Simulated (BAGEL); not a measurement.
**UHF/6-31G(d) (density fitting with qzvpp-jkfit, spherical functions) run of C2H5S2 (SMILES [CH2]SSC)**

What is the vertical doublet–quartet gap of C2H5S2 at UHF/6-31G* (density fitting with qzvpp-jkfit, spherical functions)? 

Program for the calculation: BAGEL 1.2.2.

1 further run of the same task is left out (set aside as unsound or not needed). Runs told in other sessions of the task aren't counted.

## (1) The molecule

The species is C2H5S2 (9 atoms), meant as a doublet with charge 0. As SMILES, `[CH2]SSC`. The coordinates come from a PBE0-D4/def2-TZVP relaxation. This is one conformer, not always the lowest.

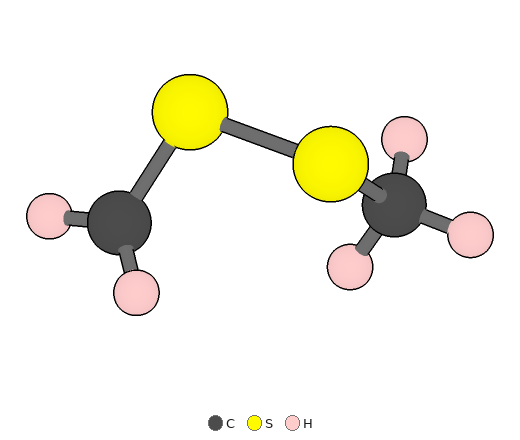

The structure, seen from a chosen angle (carbon dark grey, sulfur yellow, hydrogen pink).

## (2) A single-point energy at UHF/6-31G(d) (density fitting with qzvpp-jkfit, spherical functions)

input.json

```json
{ "bagel" : [

{
  "title" : "molecule",
  "basis" : "6-31gs.json",
  "df_basis" : "qzvpp-jkfit",
  "angstrom" : "true",
  "geometry" : [
    { "atom" : "C", "xyz" : [   -0.266100,    1.444300,   -1.324500 ] },
    { "atom" : "S", "xyz" : [    1.223300,    0.811500,   -0.799100 ] },
    { "atom" : "S", "xyz" : [    0.892400,    0.305900,    1.149500 ] },
    { "atom" : "C", "xyz" : [    0.031800,   -1.272800,    0.996500 ] },
    { "atom" : "H", "xyz" : [   -0.409300,    1.537400,   -2.393000 ] },
    { "atom" : "H", "xyz" : [   -0.958400,    1.885900,   -0.621300 ] },
    { "atom" : "H", "xyz" : [   -0.902000,   -1.148400,    0.449500 ] },
    { "atom" : "H", "xyz" : [    0.664800,   -2.013300,    0.509100 ] },
    { "atom" : "H", "xyz" : [   -0.188000,   -1.596900,    2.016200 ] }
  ]
},
{ "title" : "uhf", "nopen" : 1 },
{ "title" : "print", "file" : "orbitals.molden", "orbitals" : "true" }

]}
```

The basis set 6-31G* is read from a file made from the Basis Set Exchange's data (not shown).

Started as:

```console
$ BAGEL_NUM_THREADS=1 BAGEL input.json > input.out
```

The program printed:

```text
* using 1 threads per process

  ===============================================================
  ===============================================================

  *** Geometry ***

  { "atom" : "C", "xyz" : [     -0.502856,      2.729331,     -2.502942 ] },
  { "atom" : "S", "xyz" : [      2.311702,      1.533513,     -1.510080 ] },
  { "atom" : "S", "xyz" : [      1.686392,      0.578067,      2.172240 ] },
  { "atom" : "C", "xyz" : [      0.060093,     -2.405243,      1.883112 ] },
  { "atom" : "H", "xyz" : [     -0.773465,      2.905265,     -4.522115 ] },
  { "atom" : "H", "xyz" : [     -1.811114,      3.563835,     -1.174087 ] },
  { "atom" : "H", "xyz" : [     -1.704533,     -2.170161,      0.849432 ] },
  { "atom" : "H", "xyz" : [      1.256290,     -3.804586,      0.962060 ] },
  { "atom" : "H", "xyz" : [     -0.355269,     -3.017704,      3.810066 ] },

  Number of auxiliary basis functions:      496

  Since a DF basis is specified, we compute 2- and 3-index integrals:
    o Being stored without compression. Storage requirement is 0.022 GB

  Number of basis functions:       74
  Number of electrons      :       49

    * METHOD: MOLECULE                             0.18

  *** Open-shell HF ***

  === Nuclear Repulsion ===
   214.4884629688

      * DIIS with orbital gradients will be used.

  === UHF iteration (6-31gs.json) ===
      0       -873.51086854          0.02363809           0.09
      1       -873.59142121          0.00992789           0.09
      2       -873.60713040          0.00486957           0.09
      3       -873.61182779          0.00135868           0.09
      4       -873.61349465          0.00049327           0.08
      5       -873.61392381          0.00017079           0.08
      6       -873.61398586          0.00003880           0.09
      7       -873.61399195          0.00001407           0.09
      8       -873.61399404          0.00000575           0.09
      9       -873.61399463          0.00000350           0.09
     10       -873.61399492          0.00000224           0.09
     11       -873.61399506          0.00000108           0.09
     12       -873.61399508          0.00000058           0.08
     13       -873.61399508          0.00000027           0.08
     14       -873.61399508          0.00000013           0.08
     15       -873.61399508          0.00000008           0.09
     16       -873.61399508          0.00000005           0.09
     17       -873.61399508          0.00000003           0.09
     18       -873.61399508          0.00000001           0.09
     19       -873.61399508          0.00000001           0.09
    * SCF iteration converged.

    * S^2 (UHF) is 0.7670

    * Permanent dipole moment:
           (    0.722711,     0.391726,     0.132431) a.u.

    * METHOD: UHF                                  1.82

    * METHOD: PRINT                                0.01

  ===============================================================
```

Wall time 2.1 s (1 thread of Intel Xeon 6975P-C (Granite Rapids), shared host); peak memory 0.11 GiB.

## (3) The quartet, same level

input.json

```json
{ "bagel": [

{
  "title": "molecule",
  "basis": "6-31gs.json",
  "df_basis": "qzvpp-jkfit",
  "angstrom": true,
  "geometry": [
    { "atom": "C", "xyz": [   -0.266100,    1.444300,   -1.324500 ] },
    { "atom": "S", "xyz": [    1.223300,    0.811500,   -0.799100 ] },
    { "atom": "S", "xyz": [    0.892400,    0.305900,    1.149500 ] },
    { "atom": "C", "xyz": [    0.031800,   -1.272800,    0.996500 ] },
    { "atom": "H", "xyz": [   -0.409300,    1.537400,   -2.393000 ] },
    { "atom": "H", "xyz": [   -0.958400,    1.885900,   -0.621300 ] },
    { "atom": "H", "xyz": [   -0.902000,   -1.148400,    0.449500 ] },
    { "atom": "H", "xyz": [    0.664800,   -2.013300,    0.509100 ] },
    { "atom": "H", "xyz": [   -0.188000,   -1.596900,    2.016200 ] }
  ]
},
{ "title": "uhf", "nopen": 3 },
{ "title": "print", "file": "orbitals.molden", "orbitals": true }

]}
```

The basis set 6-31G* is read from a file made from the Basis Set Exchange's data (not shown).

Started as:

```console
$ BAGEL_NUM_THREADS=1 BAGEL input.json > input.out
```

The program printed:

```text
* using 1 threads per process

  ===============================================================
  ===============================================================

  *** Geometry ***

  { "atom" : "C", "xyz" : [     -0.502856,      2.729331,     -2.502942 ] },
  { "atom" : "S", "xyz" : [      2.311702,      1.533513,     -1.510080 ] },
  { "atom" : "S", "xyz" : [      1.686392,      0.578067,      2.172240 ] },
  { "atom" : "C", "xyz" : [      0.060093,     -2.405243,      1.883112 ] },
  { "atom" : "H", "xyz" : [     -0.773465,      2.905265,     -4.522115 ] },
  { "atom" : "H", "xyz" : [     -1.811114,      3.563835,     -1.174087 ] },
  { "atom" : "H", "xyz" : [     -1.704533,     -2.170161,      0.849432 ] },
  { "atom" : "H", "xyz" : [      1.256290,     -3.804586,      0.962060 ] },
  { "atom" : "H", "xyz" : [     -0.355269,     -3.017704,      3.810066 ] },

  Number of auxiliary basis functions:      496

  Since a DF basis is specified, we compute 2- and 3-index integrals:
    o Being stored without compression. Storage requirement is 0.022 GB

  Number of basis functions:       74
  Number of electrons      :       49

    * METHOD: MOLECULE                             0.18

  *** Open-shell HF ***

  === Nuclear Repulsion ===
   214.4884629688

      * DIIS with orbital gradients will be used.

  === UHF iteration (6-31gs.json) ===
      0       -873.34124375          0.02221176           0.09
      1       -873.43126936          0.00993017           0.09
      2       -873.44980429          0.00491037           0.09
      3       -873.45532135          0.00155957           0.09
      4       -873.45760164          0.00054742           0.09
      5       -873.45804295          0.00027643           0.09
      6       -873.45816469          0.00008644           0.09
      7       -873.45817994          0.00004225           0.09
      8       -873.45818449          0.00002102           0.09
      9       -873.45818557          0.00001434           0.09
     10       -873.45818615          0.00001078           0.09
     11       -873.45818659          0.00000736           0.08
     12       -873.45818681          0.00000475           0.09
     13       -873.45818690          0.00000254           0.09
     14       -873.45818693          0.00000137           0.09
     15       -873.45818693          0.00000071           0.09
     16       -873.45818693          0.00000040           0.09
     17       -873.45818693          0.00000025           0.09
     18       -873.45818693          0.00000016           0.09
     19       -873.45818693          0.00000012           0.09
     20       -873.45818693          0.00000010           0.09
     21       -873.45818693          0.00000007           0.09
     22       -873.45818693          0.00000005           0.08
     23       -873.45818693          0.00000003           0.09
     24       -873.45818693          0.00000002           0.09
     25       -873.45818693          0.00000001           0.09
    * SCF iteration converged.

    * S^2 (UHF) is 3.7900

    * Permanent dipole moment:
           (    0.842638,     0.777184,    -0.659467) a.u.

    * METHOD: UHF                                  2.36

    * METHOD: PRINT                                0.01

  ===============================================================
```

Wall time 2.7 s (1 thread of Intel Xeon 6975P-C (Granite Rapids), shared host); peak memory 0.11 GiB.

## (4) What came out

At UHF/6-31G* (density fitting with qzvpp-jkfit, spherical functions):

| quantity | value |
| --- | --- |
| doublet: total energy | -873.61400 Eh |
| doublet: dipole moment | 2.12 D |
| doublet: ⟨S²⟩ | 0.767 |
| quartet: total energy | -873.45819 Eh |
| quartet: dipole moment | 3.36 D |
| quartet: ⟨S²⟩ | 3.790 |
| vertical energy of the quartet above the doublet | 4.240 eV |

In words: At this shape the quartet lies 4.24 eV (98 kcal/mol) above the doublet.
